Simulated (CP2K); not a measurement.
# CH5BN2 (SMILES B1NCN1): PBE/DZVP-MOLOPT-SR-GTH (core potential)

Aim: the vertical ionisation energy of CH5BN2 at PBE/DZVP-MOLOPT-SR-GTH (core potential), from 2 runs. 

The results are computed with CP2K 2026.2.

2 further runs of the same task are left out: 2 set aside as unsound or not needed.

## (1) Starting point

CH5BN2: 9 atoms, total charge 0, spin state singlet. As SMILES, `B1NCN1`. The shape is that of a PBE0-D4/def2-TZVP optimisation.

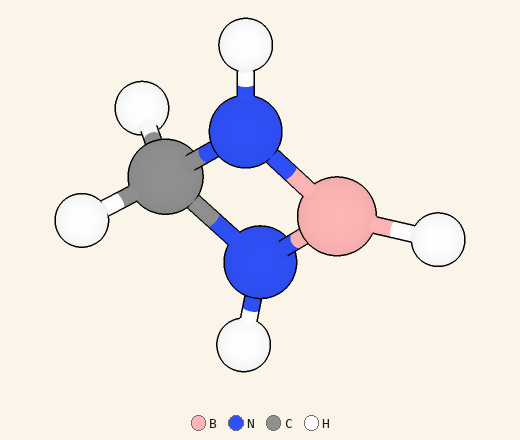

Viewed from a chosen angle; boron pink, nitrogen blue, carbon grey, hydrogen white.

## (2) A single-point energy at PBE/DZVP-MOLOPT-SR-GTH (core potential)

job.inp

```
&GLOBAL
  PROJECT_NAME job
  RUN_TYPE ENERGY
  PRINT_LEVEL MEDIUM
&END

&FORCE_EVAL
  METHOD Quickstep
  &DFT
    BASIS_SET_FILE_NAME BASIS_MOLOPT
    POTENTIAL_FILE_NAME GTH_POTENTIALS
    CHARGE 0
    MULTIPLICITY 1
    &QS
      METHOD GPW
      EPS_DEFAULT 1.0E-10
    &END
    ! plane-wave cutoff in Ry
    &MGRID
      CUTOFF 400
      REL_CUTOFF 50
      NGRIDS 4
    &END
    &POISSON
      PERIODIC NONE
      POISSON_SOLVER MULTIPOLE
    &END
    &SCF
      SCF_GUESS ATOMIC
      EPS_SCF 1.0E-06
      MAX_SCF 40
      &OT ON
        MINIMIZER DIIS
        PRECONDITIONER FULL_ALL
      &END
      &OUTER_SCF
        EPS_SCF 1.0E-06
        MAX_SCF 10
      &END
    &END
    ! exchange and correlation
    &XC
      &XC_FUNCTIONAL PBE
      &END
    &END
    &PRINT
      &MOMENTS
        PERIODIC F
        REFERENCE COM
        MAX_MOMENT 1
      &END
      &MO_CUBES
        NLUMO 5
        NHOMO -1
        WRITE_CUBE F
      &END
      &HIRSHFELD OFF
      &END
    &END
  &END
  ! structure
  &SUBSYS
    &CELL
      ABC [angstrom] 10.4 10.6 9.1
      PERIODIC NONE
    &END
    &COORD
      SCALED T
      B    0.44986058   0.57843396   0.43338462
      N    0.57505288   0.52619811   0.41067033
      C    0.54295673   0.42690566   0.51538462
      N    0.41587981   0.48220755   0.53642857
      H    0.39490865   0.66787736   0.38498901
      H    0.66376442   0.56128302   0.39631868
      H    0.54198558   0.33212264   0.46713187
      H    0.60226442   0.42674528   0.61501099
      H    0.33623558   0.43237736   0.55879121
    &END
    &KIND B
      BASIS_SET DZVP-MOLOPT-SR-GTH-q3
      POTENTIAL GTH-PBE-q3
    &END
    &KIND N
      BASIS_SET DZVP-MOLOPT-SR-GTH-q5
      POTENTIAL GTH-PBE-q5
    &END
    &KIND C
      BASIS_SET DZVP-MOLOPT-SR-GTH-q4
      POTENTIAL GTH-PBE-q4
    &END
    &KIND H
      BASIS_SET DZVP-MOLOPT-SR-GTH-q1
      POTENTIAL GTH-PBE-q1
    &END
  &END
&END
```

Launch:

```bash
$ OMP_NUM_THREADS=1 cp2k.psmp -i job.inp > job.out 2>&1
```

Output:

```text
CP2K| version string:                                       CP2K version 2026.2
[...]
 GLOBAL| Method name                                                        CP2K
[...]
 GLOBAL| Run type                                                         ENERGY
[...]
 DFT| Spin restricted Kohn-Sham (RKS) calculation                            RKS
 DFT| Multiplicity                                                             1
[...]
 DFT| Charge                                                                   0
[...]
 FUNCTIONAL| PBE:
 QS| Method:                                                                 GPW
[...]
 QS| Density cutoff [a.u.]:                                                200.0
[...]
 QS| Relative density cutoff [a.u.]:                                        25.0
[...]
                             - Atoms:                                          9
[...]
                             - Spherical basis functions:                     77
[...]
 Number of electrons:                                                         22
[...]
     1 OT DIIS     0.15E+00    0.9     0.17548994       -29.0449560172 -2.90E+01
[...]
    29 OT DIIS     0.15E+00    1.0     0.00000071       -31.3842282056 -5.61E-11
  *** SCF run converged in    29 steps ***
[...]
  Overlap energy of the core charge distribution:               0.00000346686544
  Self energy of the core charge distribution:                -76.14805438429798
  Core Hamiltonian energy:                                     23.62105301524332
  Hartree energy:                                              30.88724539122954
  Exchange-correlation energy:                                 -9.74447569468650
  Total energy:                                               -31.38422820564617
[...]
                     Mulliken Population Analysis
 #  Atom  Element  Kind  Atomic population                           Net charge
       1     B        1          3.106789                             -0.106789
       2     N        2          5.086217                             -0.086217
       3     C        3          4.154105                             -0.154105
       4     N        2          5.085059                             -0.085059
       5     H        4          0.941547                              0.058453
       6     H        4          0.897050                              0.102950
       7     H        4          0.916162                              0.083838
       8     H        4          0.916017                              0.083983
       9     H        4          0.897054                              0.102946
 # Total charge                             22.000000                  0.000000
[...]
  Dipole moment [Debye]
    X=  0.6925172E+00 Y= -0.1151108E+01 Z=  0.5392699E+00  Total=      1.4475639
[...]
 HOMO - LUMO gap [eV] :    5.944507
 ENERGY| Total FORCE_EVAL ( QS ) energy [hartree]            -31.384228205646171
[...]
```

It took 30 s on 1 thread of Arm Neoverse V2, shared host; peak memory 0.79 GiB.

## (3) The doublet cation, same level

calc.inp

```
&GLOBAL
  PROJECT_NAME calc
  RUN_TYPE ENERGY
  PRINT_LEVEL MEDIUM
&END
&FORCE_EVAL
  METHOD Quickstep
  &DFT
    BASIS_SET_FILE_NAME BASIS_MOLOPT
    POTENTIAL_FILE_NAME GTH_POTENTIALS
    CHARGE 1
    MULTIPLICITY 2
    UKS T
    &QS
      METHOD GPW
      EPS_DEFAULT 1.0E-10
    &END
    &MGRID
      CUTOFF 400
      REL_CUTOFF 50
      NGRIDS 4
    &END
    &POISSON
      PERIODIC NONE
      POISSON_SOLVER MULTIPOLE
    &END
    &SCF
      SCF_GUESS ATOMIC
      EPS_SCF 1.0E-06
      MAX_SCF 30
      &OT
        MINIMIZER CG
        PRECONDITIONER FULL_ALL
      &END
      &OUTER_SCF
        EPS_SCF 1.0E-06
        MAX_SCF 5
      &END
    &END
    &XC
      &XC_FUNCTIONAL PBE
      &END
    &END
    &PRINT
      &MOMENTS
        PERIODIC F
        REFERENCE COM
        MAX_MOMENT 1
      &END
      &MO_CUBES
        NLUMO 3
        NHOMO -1
        WRITE_CUBE F
      &END
      &HIRSHFELD OFF
      &END
    &END
  &END
  &SUBSYS
    &CELL
      ABC 10.4 10.6 9.1
      PERIODIC NONE
    &END
    &COORD
      UNIT bohr
      B     -1.0168616     1.7079345    -0.8016218
      N      1.4435618     0.6615931    -1.1922282
      C      0.8127712    -1.3273436     0.6084918
      N     -1.6846908    -0.2195862     0.9703744
      H     -2.0968401     3.4995838    -1.6338572
      H      3.1870231     1.3643823    -1.4390264
      H      0.7936850    -3.2259515    -0.2212869
      H      1.9783543    -1.3305562     2.3217175
      H     -3.2499510    -1.2177395     1.3549336
    &END
    &TOPOLOGY
      &CENTER_COORDINATES
      &END
    &END
    &KIND B
      BASIS_SET DZVP-MOLOPT-SR-GTH-q3
      POTENTIAL GTH-PBE-q3
    &END
    &KIND N
      BASIS_SET DZVP-MOLOPT-SR-GTH-q5
      POTENTIAL GTH-PBE-q5
    &END
    &KIND C
      BASIS_SET DZVP-MOLOPT-SR-GTH-q4
      POTENTIAL GTH-PBE-q4
    &END
    &KIND H
      BASIS_SET DZVP-MOLOPT-SR-GTH-q1
      POTENTIAL GTH-PBE-q1
    &END
  &END
&END
```

Launch:

```bash
$ OMP_NUM_THREADS=1 cp2k.psmp -i calc.inp -o calc.out
```

Output, shortened:

```text
CP2K| version string:                                       CP2K version 2026.2
[...]
 GLOBAL| Method name                                                        CP2K
[...]
 GLOBAL| Run type                                                         ENERGY
[...]
 DFT| Spin unrestricted (spin-polarized) Kohn-Sham calculation               UKS
 DFT| Multiplicity                                                             2
[...]
 DFT| Charge                                                                   1
[...]
 FUNCTIONAL| PBE:
 QS| Method:                                                                 GPW
[...]
 QS| Density cutoff [a.u.]:                                                200.0
[...]
 QS| Relative density cutoff [a.u.]:                                        25.0
[...]
                             - Atoms:                                          9
[...]
                             - Spherical basis functions:                     77
[...]
 Number of electrons:                                                         11
[...]
     1 OT CG       0.15E+00    1.5     0.09193844       -28.7040349003 -2.87E+01
[...]
     4 OT CG       0.29E+00    1.6     0.00000045       -31.0481361127 -2.48E-10
  *** SCF run converged in     4 steps ***
[...]
  Overlap energy of the core charge distribution:               0.00000346686720
  Self energy of the core charge distribution:                -76.14805438429798
  Core Hamiltonian energy:                                     23.34875343903136
  Hartree energy:                                              31.17975585707748
  Exchange-correlation energy:                                 -9.42859449137994
  Total energy:                                               -31.04813611270188
[...]
                     Mulliken Population Analysis
 #  Atom  Element  Kind  Atomic population (alpha,beta) Net charge  Spin moment
       1     B        1         1.387062     1.532651     0.080287    -0.145589
       2     N        2         2.705278     2.119859     0.174863     0.585419
       3     C        3         2.022350     2.048566    -0.070916    -0.026215
       4     N        2         2.705426     2.118610     0.175964     0.586816
[...]
  Dipole moment [Debye]
    X=  0.5890967E+00 Y= -0.9701960E+00 Z=  0.4666336E+00  Total=      1.2272172
[...]
 HOMO - LUMO gap [eV] :    0.589555
 ENERGY| Total FORCE_EVAL ( QS ) energy [hartree]            -31.048136112701883
[...]
```

Wall time 88 s (1 thread of Arm Neoverse V2, shared host); peak memory 1 GiB.

## (4) Summary of results

Level: PBE/DZVP-MOLOPT-SR-GTH (core potential).

```
                                          quantity         value
                      singlet CH5BN2: total energy  -31.38423 Eh
                     singlet CH5BN2: dipole moment        1.45 D
                       singlet CH5BN2: HOMO energy      -5.59 eV
                       singlet CH5BN2: LUMO energy       0.35 eV
                     singlet CH5BN2: HOMO–LUMO gap       5.94 eV
                      doublet cation: total energy  -31.04814 Eh
doublet cation: HOMO energy (highest over α and β)     -13.24 eV
 doublet cation: LUMO energy (lowest over α and β)     -12.65 eV
                              doublet cation: ⟨S²⟩         0.768
vertical ionisation energy (to the doublet cation)      9.146 eV
```

In words: The vertical ionisation energy comes to 9.15 eV (211 kcal/mol). −ε(HOMO) before ionisation, 5.59 eV, is 3.55 eV below this ionisation energy.
